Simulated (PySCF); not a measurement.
## CH4B2F2: core-level calculation

System: CH4B2F2.
Method: delta-SCF UKS HF, pcX-2 on the ionised atom, pcseg-1 elsewhere, spin-free X2C (PySCF 2.14.0).

Figures and captions count atoms from 1; the log counts them from 0 in places.

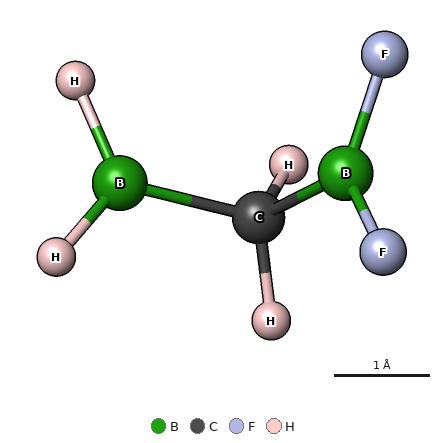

Figure 1. The structure as given in the input (ball-and-stick view, seen at a tilt). Bond lengths as drawn: B–C 1.56 Å, B–F 1.32 Å, B–H 1.21 Å and C–H 1.10 Å.

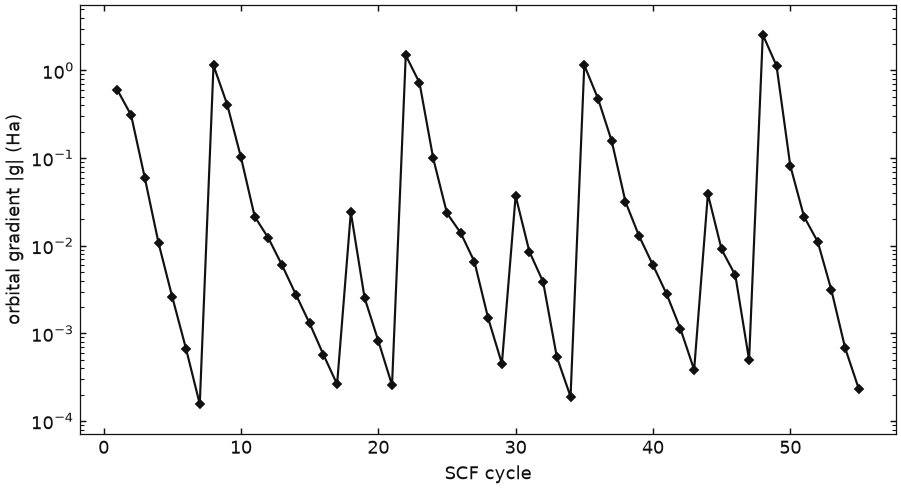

Figure 2. Convergence of the self-consistent field: orbital gradient |g| against the SCF cycle. All cycles printed in the log are drawn one after another.

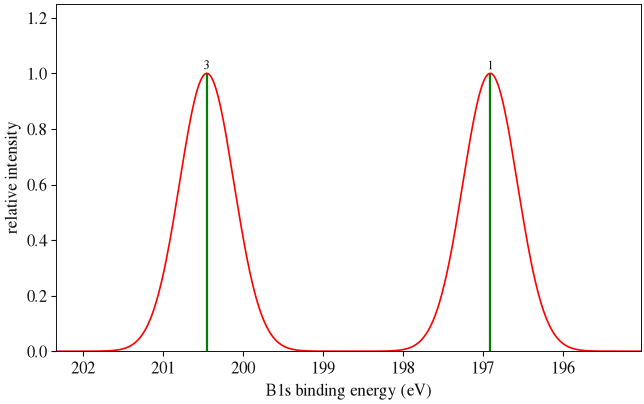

Figure 3. B1s binding energies by ΔSCF of the atoms computed, labelled by atom number, with a Gaussian envelope of 0.8 eV full width. They run from 196.91 eV (atom 1) to 200.45 eV (atom 3).

The input and output of the run follow.

## Input
```
{"job": {"kind": "xps", "xc": "HF"}, "charge": 0, "multiplicity": 1}
B      0.798734     0.560282     0.871179
C      0.466400    -0.270206    -0.403320
B     -1.093140    -0.321308    -0.509824
F     -1.807705    -1.201805     0.168341
F     -1.770567     0.519866    -1.269906
H      0.907132     0.020905     1.947729
H      0.903673     1.763535     0.806665
H      0.817226    -1.309590    -0.305935
H      0.846516     0.213104    -1.315816
```

The first line tells a small driver script what to run in PySCF; the rest is the geometry in Å.

Launched with:
```bash
OMP_NUM_THREADS=1 python <driver script> task.json out
```

## What the program printed
```
ground state, core basis on atom 0 (B), 121 functions
  cycle   1  E = -288.60292200  |g| = 5.99e-01
  cycle   2  E = -288.67576096  |g| = 3.09e-01
  cycle   3  E = -288.69182767  |g| = 5.92e-02
  cycle   4  E = -288.69295574  |g| = 1.07e-02
  cycle   5  E = -288.69301347  |g| = 2.59e-03
  cycle   6  E = -288.69301855  |g| = 6.67e-04
  cycle   7  E = -288.69301895  |g| = 1.56e-04
  E(ground) = -288.69301895 Eh
hole in B 1s of atom 0
  cycle   1  E = -281.06815259  |g| = 1.14e+00
  cycle   2  E = -281.37561515  |g| = 4.07e-01
  cycle   3  E = -281.45062102  |g| = 1.02e-01
  cycle   4  E = -281.45594311  |g| = 2.15e-02
  cycle   5  E = -281.45650095  |g| = 1.22e-02
  cycle   6  E = -281.45678985  |g| = 5.96e-03
  cycle   7  E = -281.45686893  |g| = 2.77e-03
  cycle   8  E = -281.45688281  |g| = 1.30e-03
  cycle   9  E = -281.45688727  |g| = 5.73e-04
  cycle  10  E = -281.45688835  |g| = 2.63e-04
  E(ion) = -281.45688835 Eh   <S^2> = 0.7772   hole on atom = 1.000   binding energy = 196.905 eV
ground state, core basis on atom 1 (C), 121 functions
  cycle   1  E = -288.69986762  |g| = 2.41e-02
  cycle   2  E = -288.69991394  |g| = 2.55e-03
  cycle   3  E = -288.69991580  |g| = 8.21e-04
  cycle   4  E = -288.69991600  |g| = 2.57e-04
  E(ground) = -288.69991600 Eh
hole in C 1s of atom 1
  cycle   1  E = -277.48221738  |g| = 1.49e+00
  cycle   2  E = -277.85248922  |g| = 7.23e-01
  cycle   3  E = -278.02154685  |g| = 9.92e-02
  cycle   4  E = -278.02528501  |g| = 2.35e-02
  cycle   5  E = -278.02567062  |g| = 1.40e-02
  cycle   6  E = -278.02597779  |g| = 6.57e-03
  cycle   7  E = -278.02607740  |g| = 1.49e-03
  cycle   8  E = -278.02608168  |g| = 4.52e-04
  E(ion) = -278.02608168 Eh   <S^2> = 0.7779   hole on atom = 1.000   binding energy = 290.450 eV
ground state, core basis on atom 2 (B), 121 functions
  cycle   1  E = -288.70638993  |g| = 3.71e-02
  cycle   2  E = -288.70659765  |g| = 8.59e-03
  cycle   3  E = -288.70660875  |g| = 3.88e-03
  cycle   4  E = -288.70661136  |g| = 5.38e-04
  cycle   5  E = -288.70661146  |g| = 1.90e-04
  E(ground) = -288.70661146 Eh
hole in B 1s of atom 2
  cycle   1  E = -280.98387201  |g| = 1.15e+00
  cycle   2  E = -281.25327156  |g| = 4.77e-01
  cycle   3  E = -281.33080807  |g| = 1.56e-01
  cycle   4  E = -281.33934358  |g| = 3.17e-02
  cycle   5  E = -281.33996857  |g| = 1.28e-02
  cycle   6  E = -281.34020993  |g| = 6.02e-03
  cycle   7  E = -281.34027071  |g| = 2.80e-03
  cycle   8  E = -281.34028528  |g| = 1.13e-03
  cycle   9  E = -281.34028833  |g| = 3.84e-04
  E(ion) = -281.34028833 Eh   <S^2> = 0.7698   hole on atom = 1.000   binding energy = 200.448 eV
ground state, core basis on atom 3 (F), 121 functions
  cycle   1  E = -288.75566873  |g| = 3.89e-02
  cycle   2  E = -288.75576120  |g| = 9.06e-03
  cycle   3  E = -288.75577111  |g| = 4.60e-03
  cycle   4  E = -288.75577420  |g| = 4.98e-04
  E(ground) = -288.75577420 Eh
hole in F 1s of atom 3
  cycle   1  E = -262.41737246  |g| = 2.56e+00
  cycle   2  E = -263.08356972  |g| = 1.13e+00
  cycle   3  E = -263.28752863  |g| = 8.20e-02
  cycle   4  E = -263.28912485  |g| = 2.15e-02
  cycle   5  E = -263.28931617  |g| = 1.11e-02
  cycle   6  E = -263.28938299  |g| = 3.09e-03
  cycle   7  E = -263.28938941  |g| = 6.76e-04
  cycle   8  E = -263.28938978  |g| = 2.30e-04
  E(ion) = -263.28938978 Eh   <S^2> = 0.7603   hole on atom = 1.000   binding energy = 692.976 eV
```

## Key numbers

| quantity | value |
| --- | --- |
| outcome | converged |
| hardware | 1 CPU thread, shared host |
| wall time | 7.2 s |
| peak memory | 0.45 GiB |

Hardware: one thread of Arm Neoverse V2. The machine was shared with other jobs.
